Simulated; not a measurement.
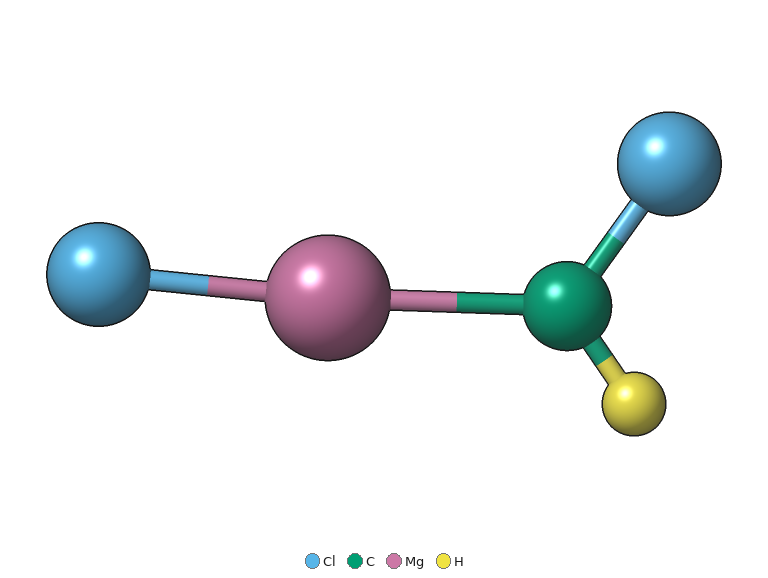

The species has charge +1 and is a spin singlet. Computed geometry: PBE0-D4/def2-TZVP optimisation. No frequency run is at hand to confirm it as a minimum. Properties computed with RKS PBE0-D4/def2-TZVPP.

> Give the LUMO energy (Kohn–Sham orbital) at this level.

−10.12 eV.

> Estimate the HOMO energy (Kohn–Sham orbital).

−12.60 eV.

The PBE0-D4/def2-TZVPP run behind this (5 atoms in its input) took 2.4 s (wall time) on 2 threads of Arm Neoverse V1. The host was shared, so the time is rough. The program was a development build.
